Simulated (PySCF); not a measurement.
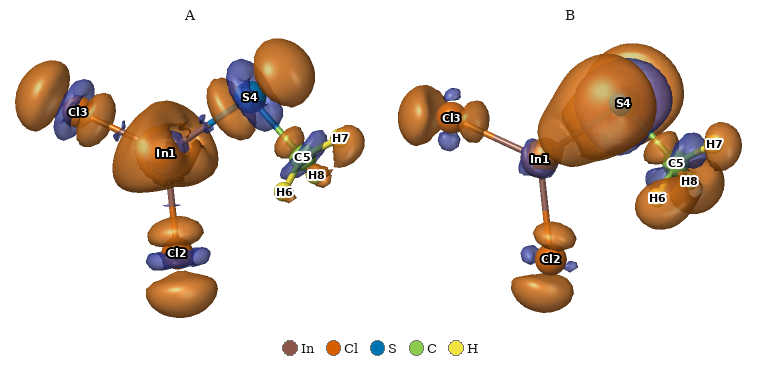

*InCl2(SMe) (CH3Cl2InS). The two Fukui functions at ±0.015 e/Å³ (orange positive, blue negative).*

PySCF calculation, B3LYP/def2-SVPD, gas phase; geometry: GFN2-xTB. Core potentials replace the inner electrons of In; spin–orbit coupling isn't included. No frequency check shows the geometry to be a minimum. GFN2-xTB bond lengths at metals and heavier atoms can be off by up to 0.1 Å and shapes distorted, which carries into these values.

The calculation's input:

```python
import numpy as np
from pyscf import gto, scf, dft
from pyscf.scf import atom_ks, atom_hf
from scipy.linalg import block_diag

def solve(mol, dm0=None, hcore=None):
    mf = (dft.UKS if mol.spin else dft.RKS)(mol, xc='b3lyp')
    mf.grids.level = 3
    mf = mf.density_fit(auxbasis='def2-universal-jkfit')
    mf.conv_tol, mf.max_cycle = 1e-8, 80
    if hcore is not None:
        mf.get_hcore = lambda *args: hcore
    mf.kernel(dm0)
    if not mf.converged:
        mf = mf.newton().run(mf.mo_coeff, mf.mo_occ, max_cycle=30)
    assert mf.converged, 'SCF not converged'
    return mf

mol = gto.M(atom='''
In    -0.28614     0.03847    -0.00041
Cl    -0.05264    -2.26713     0.00986
Cl    -2.41507     0.92759    -0.01021
S      1.76802     1.35322     0.02496
C      2.99253    -0.00381    -0.03834
H      2.81414    -0.71420     0.76523
H      3.95950     0.47112     0.09699
H      2.95490    -0.49867    -1.00553
''', basis='def2-svpd', ecp={'In': 'def2-svpd'}, charge=0, spin=0, verbose=4)
mf = solve(mol)
out = dict(e0=mf.e_tot, dm0=mf.make_rdm1(), c=mf.mo_coeff, occ=mf.mo_occ, eps=mf.mo_energy)
for name, dq, spin in [('cation', 1, 1), ('anion', -1, 1)]:
    ion = mol.copy().set(charge=mol.charge + dq, spin=spin).build()
    mi = solve(ion)
    if spin and dq > 0 and mol.nao < 130:
        c, _, stable, _ = mi.stability(return_status=True)
        if not stable:
            mi = solve(ion, mi.make_rdm1(c, mi.mo_occ))
    print(name, 'vertical energy change / eV', (mi.e_tot - mf.e_tot) * 27.211386)
    out.update({'e_' + name: mi.e_tot, 'dm_' + name: mi.make_rdm1(), 's2_' + name: mi.spin_square()[0], 'eps_' + name: mi.mo_energy, 'occ_' + name: mi.mo_occ})
# spherically averaged free atoms, for the promolecule
atom_ks.AtomSphAverageRKS.init_guess_by_vsap = lambda self, mol=None: self.init_guess_by_minao(mol)  # core potentials
atm = atom_ks.get_atm_nrks(mol, xc='b3lyp')
pro = block_diag(*[(atm[a[0]][2] * atm[a[0]][3]) @ atm[a[0]][2].T for a in mol._atom])
np.savez('result.npz', pro=pro, **out)
```

Launched as:

```sh
OMP_NUM_THREADS=1 python input.py
```

The run took 2.7 min on 1 thread of Arm Neoverse V2 (shared host), peak memory 0.8 GiB.

Partitions, critical points and surface values were worked out afterwards from this run's density.

Which panel is f⁻ (electron removed) and which f⁺ (electron added)?

Answer. A is f⁺, B is f⁻. f⁻ (Hirshfeld-condensed) is largest on S4 (0.45); the vertical ionisation energy is 9.49 eV (the stability of the cation's solution wasn't checked). f⁺ (Hirshfeld-condensed) is largest on In1 (0.33), Cl3 (0.20) and S4 (0.19); the vertical electron affinity is 1.20 eV (the stability of the anion's solution wasn't checked; the anion's highest orbital has positive energy, so this value and f⁺ depend on the basis).

What chemical potential and hardness follow from the two energies?

Answer. μ = −(I + A)/2 = −5.35 eV and η = I − A = 8.29 eV.
